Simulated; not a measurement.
# Bands, cutoff and cost in G0W0 for MoSO (2H monolayer (Janus))

Wanted: a G0W0 gap for MoSO (2H monolayer (Janus)) that is converged in bands and cutoff, or an estimate of the limit.

Calculated with an electronic-structure code; G0W0 on PBE, plane waves, PAW; PAW set soft_1.

## (1) The starting structure

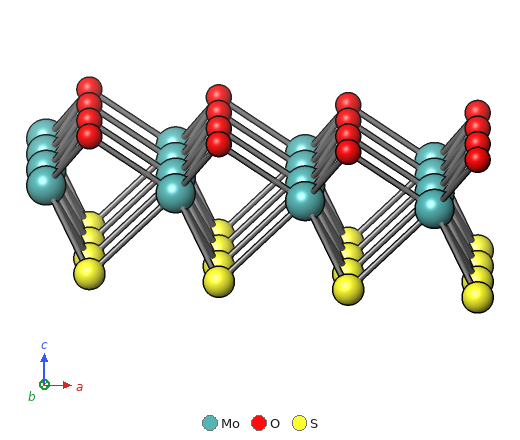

The cell as given, nearly edge on (molybdenum teal, oxygen red, sulfur yellow). 4×4×1 cells are drawn.

The cell holds 3 atoms: 1 Mo, 1 O and 1 S. Its edges and angles: a = 3.000 Å, b = 3.000 Å, c = 28.800 Å, α = 90.0°, β = 90.0°, γ = 120.0°. Vacuum lies along c.

The structure was relaxed with PBE. The runs that relaxed it are not among those shown. The Coulomb interaction is cut off across the vacuum.

## (2) 71 empty bands, screening to 27 eV

Now the one-shot GW correction: screening in the RPA, then the self-energy of the levels asked for. This step takes PAW set soft_1 files.

input.yaml

```yaml
crystal:
  lattice:
    - [3.0000149636, 0.0, 0.0]
    - [-1.5000074818, 2.5980891702, 0.0]
    - [0.0, 0.0, 28.8]
  atoms:
    - { symbol: Mo, position: [0.3333333333, 0.6666666667, 0.5083329186] }
    - { symbol: O, position: [0.6666666667, 0.3333333333, 0.5482210235] }
    - { symbol: S, position: [0.6666666667, 0.3333333333, 0.4517789765] }
  periodic: [true, true, false]
kpoints:
  mp_grid: { grid: [6, 6, 1] }
hamiltonian:
  xc: pbe
  pseudopotentials: { kind: paw, paw: { folder: soft_1 } }
scf:
  occupations: { method: fixed }
gw:
  n_empty_bands: 71
  ecut_chi: 27.0
  qp_bands: [v2, c2]
  qp_kpoints: band_edges
  screening: { model: contour_deformation }
```

Launch:

```
$ dft run input.yaml --threads 4 --pin off --max-ram 17510MiB --backend cpu --events-out ev --progress --plain --runs-dir out
```

Numbers of over 12 decimals in the logs are rounded to 6 here.

Log:

```text
Engine: dft, aarch64-unknown-linux-gnu
Pseudopotentials: kind: paw
Pseudopotential: Mo, paw, valence charge 14, recommended cutoff 420 eV (normal), soft_1/Mo.paw
Pseudopotential: O, paw, valence charge 6, recommended cutoff 420 eV (normal), soft_1/O.paw
Pseudopotential: S, paw, valence charge 6, recommended cutoff 420 eV (normal), soft_1/S.paw
Functional definition: PBE
  parameter kappa = 0.804
  parameter beta = 0.066725
  exchange = pbe_x(kappa = kappa, mu = beta*pi^2/3)
  correlation = pbe_c(beta = beta)
Crystal: 3 atoms, lattice volume = 224.476 Å³
Basis set: ecut = 420 eV, 4249 PW (Γ)
Bands: 17, of which v1, the nominal top of the filled ones, is band 13 counted from 1 (12 counted from 0)
Symmetry: 6 space group operations
Space group: P3m1 (ITA 156), of the structure as read, at distance tolerance 6.1e-5 Å
k-points: 7 of 36 (time reversal used)
Non-local potential: Mo, projectors of the file, l = 0: 3, l = 1: 2, l = 2: 2, l = 3: 1
Non-local potential: O, projectors of the file, l = 0: 2, l = 1: 2, l = 2: 1
Non-local potential: S, projectors of the file, l = 0: 2, l = 1: 2, l = 2: 1
PAW form: soft (Blöchl's): semilocal exchange-correlation on the pseudo side does not see the compensation charge
PAW one-centre angular grid: Mo, 590 points (default); XC on 64 Gauss nodes
PAW one-centre angular grid: O, 110 points (default); XC on 64 Gauss nodes
PAW one-centre angular grid: S, 110 points (default); XC on 64 Gauss nodes
Initial density: superposition of atomic densities (neutral atoms: chi_scale 0, normalization atom)
Initial wavefunctions: pseudopotential atomic-orbital guess
Functional: x = pbe(κ = 0.804, μ = 0.219515), c = pbe(β = 0.066725)
SCF iter   1: F=—  HF=-6430.265821 eV  |F-HF|=—  |Δ(HF+E_count)|=         —  Δρ=7.08e-2  dr2=1.43e1  ethr=3.10e-3  ⟨swp⟩=7.7  Hψ=834  notcnv=0  defer=13
preconditioner: auto → none  [insulator: Δε(μ)=2.001 eV  Ē_g=10.981 eV  n_scr=16 (ndim 8)  ℏωp=10.5 eV  f_vac=0.774  ε∞_Penn≈1.9]
SCF iter   2: F=—  HF=-6433.497527 eV  |F-HF|=—  |Δ(HF+E_count)|=    3.23e0  Δρ=1.35e-1  dr2=6.81e1  ethr=3.10e-3  ⟨swp⟩=6.9  Hψ=568  notcnv=0  defer=13  recentre
SCF iter   3: F=—  HF=-6428.097557 eV  |F-HF|=—  |Δ(HF+E_count)|=    5.40e0  Δρ=3.50e-2  dr2=7.25e0  ethr=3.10e-3  ⟨swp⟩=5.7  Hψ=500  notcnv=0  defer=11
SCF iter   4: F=—  HF=-6427.209993 eV  |F-HF|=—  |Δ(HF+E_count)|=   8.88e-1  Δρ=1.96e-2  dr2=1.15e0  ethr=3.10e-3  ⟨swp⟩=4.9  Hψ=326  notcnv=0  defer=13
SCF iter   5: F=—  HF=-6427.007389 eV  |F-HF|=—  |Δ(HF+E_count)|=   2.03e-1  Δρ=9.77e-3  dr2=7.74e-2  ethr=3.10e-3  ⟨swp⟩=3.6  Hψ=315  notcnv=0  defer=13
SCF iter   6: F=—  HF=-6426.997726 eV  |F-HF|=—  |Δ(HF+E_count)|=   9.66e-3  Δρ=2.36e-3  dr2=4.20e-2  ethr=2.98e-4  ⟨swp⟩=4.0  Hψ=293  notcnv=0  defer=14
SCF iter   7: F=—  HF=-6426.993221 eV  |F-HF|=—  |Δ(HF+E_count)|=   4.51e-3  Δρ=8.72e-4  dr2=4.10e-3  ethr=1.62e-4  ⟨swp⟩=2.3  Hψ=140  notcnv=0  defer=14
SCF iter   8: F=—  HF=-6426.993212 eV  |F-HF|=—  |Δ(HF+E_count)|=   9.15e-6  Δρ=2.56e-4  dr2=3.77e-4  ethr=1.58e-5  ⟨swp⟩=3.6  Hψ=284  notcnv=0  defer=14
SCF iter   9: F=—  HF=-6426.993191 eV  |F-HF|=—  |Δ(HF+E_count)|=   2.08e-5  Δρ=1.23e-4  dr2=3.88e-5  ethr=1.45e-6  ⟨swp⟩=3.4  Hψ=276  notcnv=0  defer=14
SCF iter  10: F=—  HF=-6426.993181 eV  |F-HF|=—  |Δ(HF+E_count)|=   1.08e-5  Δρ=3.00e-5  dr2=1.82e-6  ethr=1.49e-7  ⟨swp⟩=3.1  Hψ=245  notcnv=0  defer=14
SCF iter  11: F=—  HF=-6426.993180 eV  |F-HF|=—  |Δ(HF+E_count)|=   4.78e-7  Δρ=1.44e-5  dr2=5.52e-7  ethr=7.01e-9  ⟨swp⟩=3.4  Hψ=282  notcnv=0  defer=14
SCF iter  12: F=—  HF=-6426.993180 eV  |F-HF|=—  |Δ(HF+E_count)|=   6.50e-8  Δρ=6.23e-6  dr2=3.22e-7  ethr=2.12e-9  ⟨swp⟩=3.0  Hψ=209  notcnv=0  defer=14
SCF iter  13: F=-6426.993180 eV  HF=-6426.993180 eV  |F-HF|=7.67e-9  |Δ(HF+E_count)|=   3.32e-8  Δρ=1.36e-6  dr2=8.37e-9  ethr=3.85e-10  ⟨swp⟩=10.1  Hψ=805  notcnv=0
SCF 1 converged in 13 iterations: F = -6426.993180 eV  dr2 = 8.37e-9
  greatest PAW one-centre occupation: 0.999 electrons in one spin orbital (limit 2), on the Mo atom at site 0 (counted from 0), in its partial waves of l = 0
NSCF: frozen V_eff on 7 k-points
G₀W₀ screening: q 1/7
[... further progress lines ...]
SCF converged after 13 iterations
Free energy (F): -6426.993180 eV
Harris-Foulkes:  -6426.993180 eV  (|F-HF|=7.67e-9)
Internal energy: -6426.993180 eV  (E = F + TS)
E sigma→0 (E₀):  -6426.993180 eV
Fermi energy:    -5.797092 eV
--- Per-component energies (eV) ---
  E_band       = -610.349058
  E_kinetic    = 695.032790
  E_local      = -48305.126111  (includes V_loc(G=0)·N_el)
  E_nonlocal   = 233.637361
  E_hartree    = 23685.142896
  E_xc         = -336.587767
  E_vxc        = -393.601539  (∫ρ·V_xc dr)
  E_paw        = -3981.606073  (= ΣΔE_a)
  E_vpaw       = -210.581187  (= ΣTr[D̂ρ^β])
  E_aug_tail   = 0.000820  (compensation charges beyond the density's cutoff)
  E_ewald      = 21582.512904
  E_smearing   = -0.000000  (= −TS)
  E_closure    = -0.000000  (closes the sum)
  Σ components = -6426.993180   (vs F -6426.993180, Δ=0.00e0)
--- Band table (eV; the first three rows and the last of 7) ---
  k-point 0: bands = [... 9 lower, -9.0323, -8.0048, -8.0048, -5.7971, -3.7557, -3.7557, -3.1656, -3.1656]
  k-point 1: bands = [... 9 lower, -9.4229, -8.3356, -8.2978, -6.3447, -4.0061, -3.7560, -3.4924, -2.8113]
  k-point 2: bands = [... 9 lower, -10.5019, -8.5617, -8.1978, -7.1881, -4.0529, -3.8591, -2.8709, -2.0517]
  k-point 6: bands = [... 9 lower, -10.5547, -9.6028, -8.8156, -6.8360, -4.7091, -3.0231, -2.5168, -1.8232]
--- G₀W₀: contour deformation, 7 samples at zero and on the imaginary axis and 2 off it, 36 q-points, 71 empty bands' worth ---
  eigenvalues of the whole cell's RPA ε∞ on this k-mesh (on a slab, of 1 + 4πα/V) = 1.1438, 3.6966, 3.6966; static W/v taken at q = 0 is 0.488390
  bands read: the sum over 84 bands ends inside a degenerate multiplet in 1 slot, whose members it reads at an even weight; the widest, k=0: bands 84 to 85 (counted from 1) at 1/2 each
  gw.qp_kpoints: band_edges: 6 of 7 stored k-points solved, in 1 pass; an edge of the gap read off the rows below is read off those points alone
    valence top: of the k-points left out ik 5 came nearest to being solved in a further pass, in band 13 (counted from 1, as in the quasiparticle table): it holds the edge there only if its correction is more favourable than any solved in that band by at least 0.978 eV; those differ by 0.340 eV
    conduction bottom: of the k-points left out ik 5 came nearest to being solved in a further pass, in band 14 (counted from 1, as in the quasiparticle table): it holds the edge there only if its correction is more favourable than any solved in that band by at least 0.399 eV; those differ by 0.147 eV
  `?` marks the rows in doubt; gw_qp.tsv's column doubts and the gw_qp event give each row's grounds
    ik  band        ε_KS         Σx   Σc(E_QP)       V_xc       Z   E_QP_lin       E_QP  E_QP is
     0    12     -8.0048   -21.1027     2.3193   -19.2577  0.7262    -7.5362    -7.5304  root
     0    13     -5.7971   -21.3376     1.7464   -19.9978  0.7257    -5.3935    -5.3905  root
     0    14     -3.7557   -16.6887    -3.6059   -21.7103  0.7241    -2.2537    -2.3400  root
     0    15     -3.7557   -16.6887    -3.6059   -21.7103  0.7241    -2.2537    -2.3400  root
     1    12     -8.2978   -20.5684     2.3789   -18.6265  0.7237    -7.8654    -7.8609  root
     1    13     -6.3447   -21.8748     2.0772   -20.2089  0.7224    -5.9369    -5.9333  root
     1    14     -4.0061   -14.4929    -3.4855   -19.2749  0.7323    -2.6409    -2.7096  root
     1    15     -3.7560   -16.2713    -3.3580   -20.9843  0.7221    -2.3178    -2.4008  root
     2    12     -8.1978   -20.6573     2.7156   -18.2353  0.7250    -7.9059    -7.9042  root
     2    13     -7.1881   -21.2430     2.3626   -19.2244  0.7164    -6.8474    -6.8442  root
     2    14     -4.0529   -14.6966    -3.6291   -19.6280  0.7264    -2.6767    -2.7508  root
     2    15     -3.8591   -16.3332    -3.6492   -21.4500  0.7224    -2.2921    -2.3914  root
     3    12     -7.9461   -20.8863     2.9234   -18.1510  0.7288    -7.7589    -7.7581  root
     3    13     -6.9204   -21.0049     2.2903   -18.9875  0.7243    -6.6494    -6.6475  root
     3    14     -3.8529   -15.5668    -3.9869   -20.9589  0.7155    -2.3469    -2.4477  root ?
     3    15     -3.6758   -17.0223    -4.0160   -22.6090  0.7160    -1.9799    -2.1050  root ?
     4    12     -8.2424   -20.0293     2.9326   -17.2034  0.7206    -8.1361    -8.1356  root
     4    13     -6.9824   -21.8453     2.3802   -19.8565  0.7190    -6.5949    -6.5910  root
     4    14     -4.2767   -14.5537    -3.3724   -19.2182  0.7341    -2.9209    -2.9845  root
     4    15     -3.6782   -15.7400    -3.7904   -20.9298  0.7163    -2.1794    -2.2789  root
     6    12     -8.8156   -22.7556     3.9502   -18.8000  0.6893    -8.8210    -8.8210  root
     6    13     -6.8360   -20.2551     1.4026   -19.4652  0.7313    -6.2306    -6.2232  root
     6    14     -4.7091   -16.5380    -3.1407   -21.1175  0.7273    -3.1953    -3.2702  root
     6    15     -3.0231   -14.0651    -4.0440   -19.4439  0.7192    -1.6058    -1.6882  root
```

Wall time 11 s (4 threads of Arm Neoverse V2, shared host); peak memory 0.65 GiB.

In the SCF lines HF is the Harris–Foulkes energy and dr2 the Hartree energy of the density residual, in eV; the loop may stop once dr2 is under the threshold and the program's other checks hold. Hψ counts applications of the Hamiltonian.

Numbers from this step:

```
bands summed                                 : 84
plane waves in the screening matrix          : 91
q-points in the mesh                         : 36
G0W0 gap on the mesh                         : 2.120 eV
k of the valence top                         : 0, 0, 0
k of the conduction bottom                   : 0.3333, 0.3333, 0
starting gap on the mesh                     : 1.088 eV
Z at the valence top                         : 0.7257
Z at the conduction bottom                   : 0.7273
least direct G0W0 gap on the computed points : 2.953 eV
```

The gap on the mesh goes from 1.09 eV to 2.12 eV, a correction of +1.03 eV. Between the two edge states, bare exchange in place of the xc potential would open the gap by 5.92 eV, and correlation takes back 4.89 eV.

## (3) 202 empty bands, screening to 54 eV

Bands and screening cutoff are moved together, since each hides the error of the other.

input.yaml, as its differences from that of step 2:

```diff
@@ -18,4 +18,4 @@
 gw:
-  n_empty_bands: 71
-  ecut_chi: 27.0
+  n_empty_bands: 202
+  ecut_chi: 54.0
   qp_bands: [v2, c2]
```

Log:

```text
[...]
Crystal: 3 atoms, lattice volume = 224.476 Å³
Basis set: ecut = 420 eV, 4249 PW (Γ)
Bands: 17, of which v1, the nominal top of the filled ones, is band 13 counted from 1 (12 counted from 0)
Symmetry: 6 space group operations
[...]
k-points: 7 of 36 (time reversal used)
[...]
SCF iter   1: F=—  HF=-6430.265821 eV  |F-HF|=—  |Δ(HF+E_count)|=         —  Δρ=7.08e-2  dr2=1.43e1  ethr=3.10e-3  ⟨swp⟩=7.7  Hψ=834  notcnv=0  defer=13
[...]
SCF iter  13: F=-6426.993180 eV  HF=-6426.993180 eV  |F-HF|=7.67e-9  |Δ(HF+E_count)|=   3.32e-8  Δρ=1.36e-6  dr2=8.37e-9  ethr=3.85e-10  ⟨swp⟩=10.1  Hψ=805  notcnv=0
SCF 1 converged in 13 iterations: F = -6426.993180 eV  dr2 = 8.37e-9
[...]
NSCF: frozen V_eff on 7 k-points
G₀W₀ screening: q 1/7
[... further progress lines ...]
SCF converged after 13 iterations
Free energy (F): -6426.993180 eV
[...]
Internal energy: -6426.993180 eV  (E = F + TS)
E sigma→0 (E₀):  -6426.993180 eV
Fermi energy:    -5.797092 eV
[...]
--- Band table (eV; the first three rows and the last of 7) ---
  k-point 0: bands = [... 9 lower, -9.0323, -8.0048, -8.0048, -5.7971, -3.7557, -3.7557, -3.1656, -3.1656]
  k-point 1: bands = [... 9 lower, -9.4229, -8.3356, -8.2978, -6.3447, -4.0061, -3.7560, -3.4924, -2.8113]
  k-point 2: bands = [... 9 lower, -10.5019, -8.5617, -8.1978, -7.1881, -4.0529, -3.8591, -2.8709, -2.0517]
  k-point 6: bands = [... 9 lower, -10.5547, -9.6028, -8.8156, -6.8360, -4.7091, -3.0231, -2.5168, -1.8232]
[...]
0    12     -8.0048   -21.1027     1.9586   -19.2577  0.7166    -7.8920    -7.8912  root
     0    13     -5.7971   -21.3376     1.5341   -19.9978  0.7148    -5.6035    -5.6028  root
     0    14     -3.7557   -16.6887    -3.9109   -21.7103  0.7124    -2.5994    -2.6449  root
     0    15     -3.7557   -16.6887    -3.9109   -21.7103  0.7124    -2.5994    -2.6449  root
     1    12     -8.2978   -20.5684     2.0020   -18.6265  0.7155    -8.2379    -8.2378  root
     1    13     -6.3447   -21.8748     1.8525   -20.2089  0.7114    -6.1588    -6.1581  root
     1    14     -4.0061   -14.4929    -3.8093   -19.2749  0.7227    -3.0003    -3.0334  root
     1    15     -3.7560   -16.2713    -3.6706   -20.9843  0.7107    -2.6715    -2.7135  root
[...]
6    12     -8.8156   -22.7556     3.8755   -18.8000  0.6785    -8.8960    -8.8957  root
     6    13     -6.8360   -20.2551     0.9958   -19.4652  0.7223    -6.6309    -6.6301  root
     6    14     -4.7091   -16.5380    -3.5598   -21.1175  0.7182    -3.6534    -3.6894  root
     6    15     -3.0231   -14.0651    -4.3586   -19.4439  0.7096    -1.9614    -2.0029  root
```

Run time: 34 s. Hardware: 4 threads; peak memory 1.4 GiB; 2 min of CPU time.

This step gave:

```
bands summed                                 : 215
plane waves in the screening matrix          : 197
q-points in the mesh                         : 36
G0W0 gap on the mesh                         : 1.913 eV
k of the valence top                         : 0, 0, 0
k of the conduction bottom                   : 0.3333, 0.3333, 0
starting gap on the mesh                     : 1.088 eV
Z at the valence top                         : 0.7148
Z at the conduction bottom                   : 0.7182
least direct G0W0 gap on the computed points : 2.941 eV
```

Against the run with 6×6×1 mesh, 71 empty bands, screening to 27 eV, PAW set soft_1 files, the gap moves by −0.21 eV.

## (4) 435 empty bands, screening to 90 eV

input.yaml, as its differences from that of step 3:

```diff
@@ -17,5 +17,6 @@
   occupations: { method: fixed }
+  convergence: { dr2_threshold: 1.0e-10 }
 gw:
-  n_empty_bands: 202
-  ecut_chi: 54.0
+  n_empty_bands: 435
+  ecut_chi: 90.0
   qp_bands: [v2, c2]
```

Log:

```text
[...]
Crystal: 3 atoms, lattice volume = 224.476 Å³
Basis set: ecut = 420 eV, 4249 PW (Γ)
Bands: 17, of which v1, the nominal top of the filled ones, is band 13 counted from 1 (12 counted from 0)
Symmetry: 6 space group operations
[...]
k-points: 7 of 36 (time reversal used)
[...]
1    15     -3.7560   -16.2713    -3.8988   -20.9844  0.7056    -2.9188    -2.9417  root
[...]
6    12     -8.8157   -22.7555     3.6944   -18.8000  0.6743    -9.0795    -9.0768  root
     6    13     -6.8360   -20.2551     0.7549   -19.4652  0.7183    -6.8710    -6.8709  root
     6    14     -4.7091   -16.5379    -3.7950   -21.1175  0.7124    -3.9064    -3.9246  root
     6    15     -3.0231   -14.0651    -4.5584   -19.4439  0.7052    -2.1776    -2.2027  root
[key lines of the parts left out:]
SCF converged after 15 iterations
Free energy (F): -6426.993180 eV
Fermi energy:    -5.797122 eV
```

Run time: 2.7 min. Hardware: 4 threads; peak memory 3.4 GiB.

This step gave:

- bands summed: 448
- plane waves in the screening matrix: 447
- G0W0 gap on the mesh: 1.880 eV
- k of the valence top: 0, 0, 0
- k of the conduction bottom: 0.3333, 0.3333, 0
- starting gap on the mesh: 1.088 eV
- least direct G0W0 gap on the computed points: 2.946 eV

Against the run with 6×6×1 mesh, 202 empty bands, screening to 54 eV, PAW set soft_1 files, the gap moves by −0.03 eV.

## (5) 799 empty bands, screening to 135 eV

input.yaml, as its differences from that of step 4:

```diff
@@ -17,6 +17,5 @@
   occupations: { method: fixed }
-  convergence: { dr2_threshold: 1.0e-10 }
 gw:
-  n_empty_bands: 435
-  ecut_chi: 90.0
+  n_empty_bands: 799
+  ecut_chi: 135.0
   qp_bands: [v2, c2]
```

Log:

```text
[...]
Crystal: 3 atoms, lattice volume = 224.476 Å³
Basis set: ecut = 420 eV, 4249 PW (Γ)
Bands: 17, of which v1, the nominal top of the filled ones, is band 13 counted from 1 (12 counted from 0)
Symmetry: 6 space group operations
[...]
k-points: 7 of 36 (time reversal used)
[...]
1    15     -3.7560   -16.2713    -4.0578   -20.9843  0.7029    -3.0869    -3.1007  root
[...]
6    12     -8.8156   -22.7556     3.5327   -18.8000  0.6726    -9.2444    -9.2384  root
     6    13     -6.8360   -20.2551     0.5953   -19.4652  0.7162    -7.0315    -7.0306  root
     6    14     -4.7091   -16.5380    -3.9386   -21.1175  0.7087    -4.0566    -4.0682  root
     6    15     -3.0231   -14.0651    -4.6950   -19.4439  0.7037    -2.3231    -2.3393  root
[key lines of the parts left out:]
SCF converged after 13 iterations
Free energy (F): -6426.993180 eV
Fermi energy:    -5.797092 eV
```

It took 10 min on 4 threads; peak memory 7.7 GiB.

Numbers from this step:

```yaml
bands_summed: 812
plane_waves_in_the_screening_matrix: 769
g0w0_gap_on_the_mesh: 1.900 eV
k_of_the_valence_top: 0, 0, 0
k_of_the_conduction_bottom: 0.3333, 0.3333, 0
starting_gap_on_the_mesh: 1.088 eV
least_direct_g0w0_gap_on_the_computed_points: 2.961 eV
```

Against the run with 6×6×1 mesh, 435 empty bands, screening to 90 eV, PAW set soft_1 files, the gap moves by +0.020 eV.

(Continued in part 2 of 2.)

[Paths, hosts, dates, memory and timing lines, banners, echoed tables and standing remarks are left out of the program output.]

[Logs are printed without paths, hosts, clocks, repeated set-up lines and the standing remarks that a program may print on its own settings, such as how far it seeks lower states.]

[Runs of the session that timed out or met a known fault of the program may be left out.]

[Cells called generated may have been cut or substituted from an entry of the Crystallography Open Database or the Materials Project.]

[Hosts, paths, dates, database ids (printed as entryN), source tags and the programs' standing remarks are cut or masked in the printed files.]
